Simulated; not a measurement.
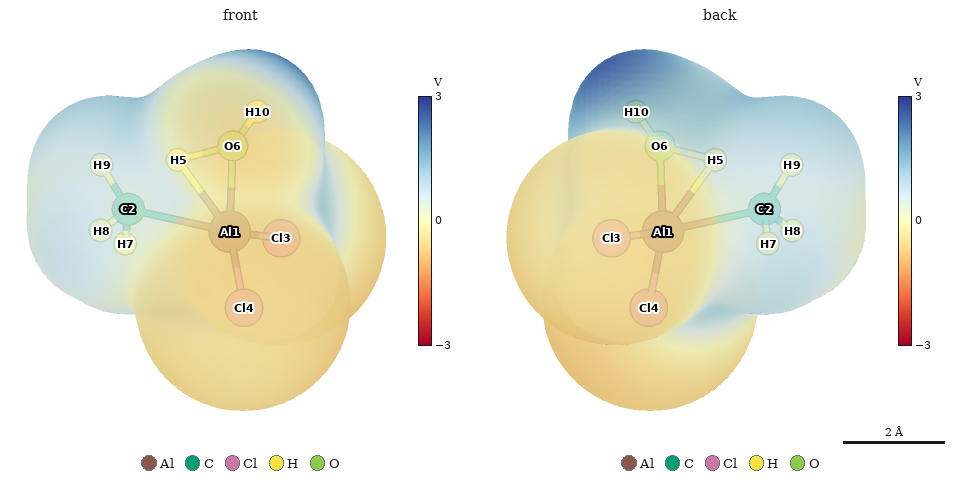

Figure 1: CH₅AlCl₂O. The electrostatic potential painted on the density surface at 0.001 e/bohr³, seen from the front and from behind; red is negative and blue positive.

A transition-state structure; geometry: PBE0-D4/def2-TZVP.

Method: RKS PBE0-D4/def2-TZVPP.

```xyz
10

Al   -0.8300    0.5627   -0.0056
C     1.1865    0.0522   -0.1914
Cl   -1.8813    0.4246   -1.8232
Cl   -1.0763    2.2895    1.1477
H     0.1935   -0.8362    0.4147
O    -0.9054   -1.0267    0.8961
H     1.2520    0.5962   -1.1433
H     1.7595    0.5948    0.5611
H     1.7091   -0.8879   -0.4027
H    -1.4077   -1.7690    0.5465
```

Which sites attract a positive test charge, and which a negative one?

A positive charge is drawn to the negative regions and a negative charge to the positive ones. The most negative region (about −0.8 V, or −18 kcal/mol for a unit charge) lies over Cl3 and Cl4, the most positive (about +2.6 V, or +60 kcal/mol for a unit charge) over H10.

Run time: the PBE0-D4/def2-TZVPP run behind this (10 atoms in its input) took 6 s of wall time on 8 threads of Intel Xeon at 2.5 GHz. Launch command: `dft run in.yaml --threads 8 --pin off --events-out ev --progress --plain --max-ram 19148MiB`. The host was shared, so the time is rough. The program was a development build.
